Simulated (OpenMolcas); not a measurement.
# Run report: B2O2, excited-state calculation (part 1 of 4)

B2O2 (diboron dioxide), SMILES O=BB=O, computed with CASSCF/ANO-RCC-VDZP, DKH2 (OpenMolcas 26.06).

The geometry comes from this level: PBE0-D4/def2-TZVP.

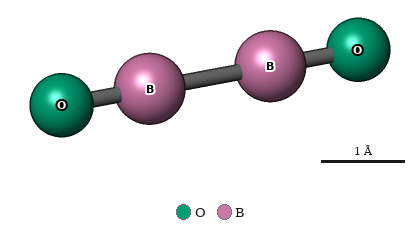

**Figure 1.** The input geometry (ball-and-stick view, seen at a tilt).

### Input
```
&GATEWAY
COORD
4
angstrom
O       -0.743090       0.459760       1.817650
B       -0.302300       0.187070       0.739120
B        0.302150      -0.186920      -0.739220
O        0.743230      -0.459920      -1.817550
BASIS = ANO-RCC-MB
GROUP = NoSym
&SEWARD
&RASSCF
FILEORB = $CurrDir/step1.LocOrb
ALTER = 2
1 7 13
1 14 19
SPIN = 1
NACTEL = 2 0 0
INACTIVE = 12
RAS2 = 2
CIROOT = 3 3 1
ORBLISTING = Nothing
>>> COPY $Project.RunFile RUNFIL1
>>> COPY $Project.RasOrb INPORB
&GATEWAY
COORD
4
angstrom
O       -0.743090       0.459760       1.817650
B       -0.302300       0.187070       0.739120
B        0.302150      -0.186920      -0.739220
O        0.743230      -0.459920      -1.817550
BASIS = ANO-RCC-VDZP
GROUP = NoSym
&SEWARD
>>> COPY $Project.RunFile RUNFIL2
&EXPBAS
&RASSCF
FILEORB = $Project.ExpOrb
SPIN = 1
NACTEL = 2 0 0
INACTIVE = 12
RAS2 = 2
CIROOT = 3 3 1
ORBLISTING = Few
ORBAPPEAR = Compact
```

Hardware: 1 thread of Arm Neoverse V1, 24 GiB of memory available, shared host.

Launch command:
```bash
export MOLCAS_MEM=1860
pymolcas step2.input > step2.log
```

### What the program printed
```
--- Start Module: gateway ---

                                              &GATEWAY

                       available to each process: 1.9 GB of memory, 1 thread

++    Symmetry information:
      ---------------------

                    Character Table for C1

                             E
                    a        1  x, y, xy, Rz, z, xz, Ry, yz, Rx, I
--

++    Basis set information:
      ----------------------

      Basis set label: O.ANO-RCC...2S1P.

      Electronic valence basis set:
      ------------------
      Associated Effective Charge   8.000000 au
      Associated Actual Charge      8.000000 au
      Nuclear Model: Point charge

      Shell  nPrim  nBasis  Cartesian Spherical Contaminant
         s      14       2        X
         p       9       1        X

      Basis set label: B.ANO-RCC...2S1P.

      Electronic valence basis set:
      ------------------
      Associated Effective Charge   5.000000 au
      Associated Actual Charge      5.000000 au
      Nuclear Model: Point charge

      Shell  nPrim  nBasis  Cartesian Spherical Contaminant
         s      14       2        X
         p       9       1        X

      Basis set label: O.ANO-RCC...2S1P.

      Electronic valence basis set:
      ------------------
      Associated Effective Charge   8.000000 au
      Associated Actual Charge      8.000000 au
      Nuclear Model: Point charge

      Shell  nPrim  nBasis  Cartesian Spherical Contaminant
         s      14       2        X
         p       9       1        X
--

++    Molecular structure info:
      -------------------------

                    ************************************************
                    **** Cartesian Coordinates / bohr, angstrom ****
                    ************************************************

     Center  Label                x              y              z                     x              y              z
        1      O1              -1.404237       0.868820       3.434861             -0.743090       0.459760       1.817650
        2      B2              -0.571264       0.353511       1.396734             -0.302300       0.187070       0.739120
        3      B3               0.570981      -0.353228      -1.396923              0.302150      -0.186920      -0.739220
        4      O4               1.404501      -0.869123      -3.434672              0.743230      -0.459920      -1.817550

                    ***************************************
                    *    InterNuclear Distances / bohr    *
                    ***************************************

               1 O1            2 B2            3 B3            4 O4
    1 O1       0.000000
    2 B2       2.261271        0.000000
    3 B3       5.361065        3.099795        0.000000
    4 O4       7.622331        5.361060        2.261266        0.000000

                    *******************************************
                    *    InterNuclear Distances / angstrom    *
                    *******************************************

               1 O1            2 B2            3 B3            4 O4
    1 O1       0.000000
    2 B2       1.196613        0.000000
    3 B3       2.836954        1.640341        0.000000
    4 O4       4.033564        2.836951        1.196610        0.000000
--

            Nuclear Potential Energy             66.76222292 au

--- Stop Module: gateway /rc=_RC_ALL_IS_WELL_ ---

--- Start Module: seward ---

                                              &SEWARD

                       available to each process: 1.9 GB of memory, 1 thread

               SEWARD will generate:
                  Multipole Moment integrals up to order  2
                  Kinetic Energy integrals
                  Nuclear Attraction integrals (point charge)
                  One-Electron Hamiltonian integrals
                  Velocity integrals
                  Relativistic Douglas-Kroll-Hess integrals:
                    - Parametrization         : EXP
                    - DKH order of Hamiltonian: 2
                    - DKH order of Properties : 0
                         - multipole moment operators
                         - electric potential operators
                         - contact operators
                  Orbital angular momentum around (  0.0000  -0.0000   0.0000 )
                  Velocity quadrupole around (  0.0000  -0.0000   0.0000 )
                  Atomic mean-field integrals
                  Two-Electron Repulsion integrals

                   Integrals are discarded if absolute value <: 1.00E-14
                   Integral cutoff threshold is set to       <: 1.00E-16

            Nuclear Potential Energy             66.76222292 au

      Basis set specifications :
      Symmetry species         a
      Basis functions           20

--- Stop Module: seward /rc=_RC_ALL_IS_WELL_ ---
--- Module seward spent 1 second ---

--- Start Module: rasscf ---

                                              &RASSCF

                       available to each process: 1.9 GB of memory, 1 thread

      Header of the ONEINT file:
      --------------------------

      OrdInt status: non-squared

      Cartesian coordinates in angstrom:
      -----------------------------------------------------
      No.  Label        X            Y            Z
      -----------------------------------------------------
       1   O1        -0.74309000   0.45976000   1.81765000
       2   B2        -0.30230000   0.18707000   0.73912000
       3   B3         0.30215000  -0.18692000  -0.73922000
       4   O4         0.74323000  -0.45992000  -1.81755000
      -----------------------------------------------------
      Nuclear repulsion energy =   66.76222292

++    Wave function specifications:
      -----------------------------

      Number of closed shell electrons          24
      Number of electrons in active shells       2
      Max number of holes in RAS1 space          0
      Max nr of electrons in RAS3 space          0
      Number of inactive orbitals               12
      Number of active orbitals                  2
      Number of secondary orbitals               6
      Spin quantum number                      0.0
      State symmetry                             1
--

++    Orbital specifications:
      -----------------------

      Symmetry species                           1
                                                 a
      Frozen orbitals                            0
      Inactive orbitals                         12
      Active orbitals                            2
      RAS1 orbitals                              0
      RAS2 orbitals                              2
      RAS3 orbitals                              0
      Secondary orbitals                         6
      Deleted orbitals                           0
      Number of basis functions                 20
--

++    CI expansion specifications:
      ----------------------------

      Number of CSFs                             3
      Number of spin combinations                3
      Number of determinants                     4
      Number of root(s) required                 3
      Root chosen for geometry opt.              3
      CI roots used                              1     2     3
      weights                                0.333 0.333 0.333
      highest root included in the CI            3
      max. size of the explicit Hamiltonian      3
--

++    Optimization specifications:
      ----------------------------

      RASSCF algorithm: Conventional
      Maximum number of macro iterations       200
      Maximum number of SX iterations          100
      Threshold for RASSCF energy            1.000E-08
      Threshold for max MO rotation          1.000E-01
      Threshold for max BLB element          1.000E-04
      Level shift parameter                  5.000E-01
      Make Quasi-Newton update
--

      The MO-coefficients are taken from the file:
      step1.LocOrb
      Title:Localised orbitals

      Total molecular charge    0.00

      Molecular orbitals exchanged:
        In symmetry  1 :   7  13
        In symmetry  1 :  14  19

      ************************************************************************************************************************
      *                                            Wave function control section                                             *
      ************************************************************************************************************************

                                         RASSCF iterations: Energy and convergence statistics
                                         ----------------------------------------------------

          iter iter root      energy       change     param      element    value   shift minimum  type update hh:mm:ss
 Nr of preliminary CI iterations:   1
        1   1    9    0  -198.15064630    0.00E+00   1.74E-01*  14  16 1 -2.35E-01*  0.39   0.00    SX    NO    0:00:00
        2   1    9    0  -198.30396403   -1.53E-01*  1.29E-01*  14  16 1 -1.84E-01*  0.28   0.00    SX    NO    0:00:00
        3   1    9    0  -198.38571834   -8.18E-02*  7.60E-02   14  20 1  1.13E-01*  0.26   0.00    SX    NO    0:00:00
        4   1    9    0  -198.41750927   -3.18E-02*  4.26E-02   14  20 1  6.50E-02*  0.27   0.00    SX    NO    0:00:00
        5   1    9    0  -198.43057469   -1.31E-02*  5.17E-02   14  20 1  3.73E-02*  0.27   2.50    LS   YES    0:00:00
        6   1    9    0  -198.43989332   -9.32E-03*  4.96E-02    6  13 1 -2.21E-02*  0.27   1.79    QN   YES    0:00:00
        7   1    9    0  -198.44647582   -6.58E-03* -8.98E-02    6  13 1 -2.11E-02*  0.26   2.33    QN   YES    0:00:00
        8   1    9    0  -198.45504463   -8.57E-03* -9.17E-02   14  16 1  2.73E-02*  0.25   1.73    QN   YES    0:00:00
        9   1    9    0  -198.46177404   -6.73E-03*  5.82E-02   14  16 1  2.79E-02*  0.23   1.57    QN   YES    0:00:00
       10   1    9    0  -198.46638662   -4.61E-03*  3.62E-02   14  16 1  1.95E-02*  0.22   1.72    LS   YES    0:00:00
       11   1    9    0  -198.46736528   -9.79E-04* -1.74E-02    8  20 1  1.70E-02*  0.23   1.16    QN   YES    0:00:00
       12   1    8    0  -198.46854225   -1.18E-03* -7.85E-03    8  20 1  6.55E-03*  0.22   1.47    LS   YES    0:00:00
       13   1    8    0  -198.46867522   -1.33E-04* -3.40E-03    8  14 1  2.40E-03*  0.22   1.03    QN   YES    0:00:00
       14   1    7    0  -198.46869766   -2.24E-05* -5.10E-04   11  18 1 -7.66E-04*  0.22   0.88    QN   YES    0:00:00
       15   1    7    0  -198.46869997   -2.31E-06*  3.18E-04    9  16 1  1.99E-04*  0.22   0.96    QN   YES    0:00:00
       16   1    7    0  -198.46870058   -6.11E-07*  6.35E-03   14  15 1 -2.38E-04*  0.22   2.50    QN   YES    0:00:00
       17   1    9    0  -198.46871738   -1.68E-05*  9.17E-03    6  20 1  1.69E-03*  0.22   2.50    LS   YES    0:00:00
       18   1    9    0  -198.46876276   -4.54E-05*  1.30E-02    6  20 1  4.15E-03*  0.22   2.50    LS   YES    0:00:00
       19   1    9    0  -198.46887032   -1.08E-04*  2.47E-02    6  20 1  7.66E-03*  0.22   2.50    QN   YES    0:00:00
       20   1    8    0  -198.46870047    1.70E-04*  2.35E-02    5  16 1 -1.57E-03*  0.22  -0.50    LS   YES    0:00:00
       21   1    9    0  -198.46885614   -1.56E-04*  3.10E-02    6  20 1  7.37E-03*  0.22   2.50    LS   YES    0:00:00
       22   1   10    0  -198.46943269   -5.77E-04*  4.90E-02    6  20 1  1.51E-02*  0.22   2.50    QN   YES    0:00:00
       23   1    9    0  -198.46872666    7.06E-04*  4.27E-02    6  20 1  2.58E-03*  0.22  -0.50    LS   YES    0:00:00
       24   1   10    0  -198.46928933   -5.63E-04*  5.11E-02    6  20 1  1.34E-02*  0.22   2.50    LS   YES    0:00:00
       25   1   10    0  -198.47089937   -1.61E-03*  7.29E-02    6  20 1  2.66E-02*  0.23   2.50    QN   YES    0:00:00
       26   1    9    0  -198.46889481    2.00E-03*  5.87E-02    6  20 1  8.11E-03*  0.22  -0.50    LS   YES    0:00:00
       27   1   10    0  -198.47034228   -1.45E-03*  6.52E-02    6  20 1  2.29E-02*  0.23   2.50    LS   YES    0:00:00
       28   1   10    0  -198.47350859   -3.17E-03*  9.43E-02    6  20 1  3.96E-02*  0.23   2.50    QN   YES    0:00:00
       29   1   10    0  -198.46944349    4.07E-03*  7.10E-02    6  20 1  1.59E-02*  0.22  -0.50    LS   YES    0:00:00
       30   1   10    0  -198.47219639   -2.75E-03*  7.47E-02    6  20 1  3.37E-02*  0.23   2.50    LS   YES    0:00:00
       31   1   10    0  -198.47698867   -4.79E-03*  1.09E-01*   6  20 1  5.27E-02*  0.23   2.50    QN   YES    0:00:00
       32   1   10    0  -198.47037554    6.61E-03*  7.85E-02    6  20 1  2.67E-02*  0.23  -0.50    LS   YES    0:00:00
       33   1   10    0  -198.47472754   -4.35E-03*  8.00E-02    6  20 1  4.53E-02*  0.23   2.50    LS   YES    0:00:00
       34   1   10    0  -198.48117672   -6.45E-03*  1.18E-01*   6  20 1  6.47E-02*  0.24   2.50    QN   YES    0:00:00
       35   1   10    0  -198.47119708    9.98E-03*  8.32E-02    6  20 1  4.02E-02*  0.23  -0.50    LS   YES    0:00:00
       36   1   10    0  -198.47771729   -6.52E-03* -4.84E-02    6  20 1  5.73E-02*  0.23   2.50    SX   YES    0:00:00
       37   1   10    0  -198.50846632   -3.07E-02* -3.71E-02   14  15 1 -4.91E-02*  0.22   1.95    LS   YES    0:00:00
       38   1   10    0  -198.51786337   -9.40E-03*  1.03E-01*  14  15 1 -5.54E-02*  0.21   1.25    QN   YES    0:00:00
       39   1   10    0  -198.47977863    3.81E-02*  6.04E-02   10  15 1  7.35E-02*  0.21  -0.14    LS   YES    0:00:00
       40   1   10    0  -198.50925522   -2.95E-02* -5.08E-02   14  15 1 -5.36E-02*  0.21   1.96    QN   YES    0:00:00
       41   1   10    0  -198.53097893   -2.17E-02* -1.07E-01*  14  15 1 -6.09E-02*  0.21   2.50    QN   YES    0:00:00
       42   1   10    0  -198.56322096   -3.22E-02* -1.86E-01*  14  15 1 -7.13E-02*  0.23   2.50    QN   YES    0:00:00
       43   1   10    0  -198.60936181   -4.61E-02* -1.38E-01*  11  20 1  7.62E-02*  0.27   1.61    QN   YES    0:00:00
       44   1   10    0  -198.63780807   -2.84E-02*  8.30E-02   11  20 1  8.90E-02*  0.30   1.54    QN   YES    0:00:00
       45   1   10    0  -198.66782657   -3.00E-02*  8.58E-02   11  20 1  7.25E-02*  0.30   2.33    QN   YES    0:00:00
       46   1   10    0  -198.69998007   -3.22E-02*  5.10E-02   11  20 1  3.57E-02*  0.29   1.74    LS   YES    0:00:00
       47   1   10    0  -198.70687998   -6.90E-03*  3.55E-02    9  16 1 -2.47E-02*  0.29   1.26    QN   YES    0:00:00
       48   1   10    0  -198.71290055   -6.02E-03* -4.44E-02   13  16 1  1.89E-02*  0.29   1.75    QN   YES    0:00:00
       49   1    9    0  -198.71852858   -5.63E-03*  5.71E-02   10  13 1 -1.66E-02*  0.29   1.34    QN   YES    0:00:00
       50   1    9    0  -198.72331965   -4.79E-03* -1.35E-01*  11  13 1  1.88E-02*  0.28   2.37    QN   YES    0:00:00
       51   1    9    0  -198.73194142   -8.62E-03* -1.55E-01*  11  13 1  2.13E-02*  0.28   1.69    QN   YES    0:00:00
       52   1   10    0  -198.73947971   -7.54E-03* -1.13E-01*  12  17 1  2.74E-02*  0.28   1.40    QN   YES    0:00:00
       53   1    9    0  -198.74678908   -7.31E-03*  1.35E-01*  12  17 1  2.25E-02*  0.28   2.14    QN   YES    0:00:00
       54   1    9    0  -198.75656693   -9.78E-03*  1.04E-01*   7  17 1  1.65E-02*  0.28   1.84    QN   YES    0:00:00
       55   1    9    0  -198.76359278   -7.03E-03*  9.42E-02    7  13 1  1.43E-02*  0.29   1.72    QN   YES    0:00:00
       56   1    9    0  -198.76792766   -4.33E-03* -6.20E-02    7  13 1  1.37E-02*  0.28   1.68    QN   YES    0:00:00
       57   1    9    0  -198.77131635   -3.39E-03*  5.87E-02   12  17 1 -1.04E-02*  0.29   1.52    QN   YES    0:00:00
       58   1    9    0  -198.77322863   -1.91E-03*  4.26E-02    9  16 1 -8.51E-03*  0.28   1.37    QN   YES    0:00:00
       59   1    9    0  -198.77447161   -1.24E-03*  2.57E-02   10  15 1  7.13E-03*  0.28   1.26    QN   YES    0:00:00
       60   1    9    0  -198.77495283   -4.81E-04* -1.48E-02    8  20 1 -4.92E-03*  0.27   1.33    QN   YES    0:00:00
       61   1    9    0  -198.77521839   -2.66E-04*  1.70E-02   12  19 1  4.33E-03*  0.28   1.36    QN   YES    0:00:00
       62   1    8    0  -198.77536276   -1.44E-04*  1.70E-02   11  18 1  2.73E-03*  0.27   1.75    QN   YES    0:00:00
       63   1    8    0  -198.77546522   -1.02E-04* -1.22E-02   10  18 1  2.01E-03*  0.27   1.54    QN   YES    0:00:00
       64   1    8    0  -198.77551472   -4.95E-05* -8.88E-03   10  18 1  1.59E-03*  0.27   1.69    QN   YES    0:00:00
       65   1    8    0  -198.77554300   -2.83E-05*  3.97E-03   12  19 1 -1.33E-03*  0.27   1.51    QN   YES    0:00:00
       66   1    7    0  -198.77555411   -1.11E-05*  1.55E-03   12  19 1 -9.98E-04*  0.27   1.49    QN   YES    0:00:00
       67   1    7    0  -198.77555839   -4.28E-06* -1.45E-03   12  19 1 -5.10E-04*  0.27   1.49    QN   YES    0:00:00
       68   1    7    0  -198.77556007   -1.69E-06*  9.79E-04   11  16 1  2.48E-04*  0.27   1.49    QN   YES    0:00:00
       69   1    6    0  -198.77556069   -6.19E-07*  5.85E-04   11  16 1  1.08E-04*  0.27   1.41    QN   YES    0:00:00
       70   1    6    0  -198.77556087   -1.77E-07*  2.61E-04   12  19 1  5.92E-05   0.27   1.38    QN   YES    0:00:00
       71   1    6    0  -198.77556092   -4.82E-08* -1.70E-04   12  19 1  3.45E-05   0.27   1.41    QN   YES    0:00:00
       72   1    5    0  -198.77556093   -1.55E-08*  8.56E-05   14  15 1 -1.78E-05   0.27   1.45    QN   YES    0:00:00
       73   1    5    0  -198.77556094   -5.36E-09   4.80E-05    7  19 1 -9.93E-06   0.27   1.42    QN   YES    0:00:00
      Convergence after 73 iterations
       74   1    5    0  -198.77556094   -1.74E-09   4.80E-05    9  16 1  6.79E-06   0.27   1.42    QN   YES    0:00:00

      ************************************************************************************************************************
                                                      Wave function printout:
                       occupation of active orbitals, and spin coupling of open shells (u,d: Spin up or down)
      ************************************************************************************************************************

      Note: transformation to natural orbitals
      has been made, which may change the order of the CSFs.

      printout of CI-coefficients larger than  0.05 for root  1
      energy=    -199.077935
      conf/sym  11     Coeff  Weight
             1  20   0.86451 0.74738
             2  ud  -0.48815 0.23829
             3  02   0.11974 0.01434
```

Cost: the OpenMolcas run behind this (4 atoms in its input) took 11 s of wall time on one thread of Arm Neoverse V1. The machine was shared, so the time is rough.
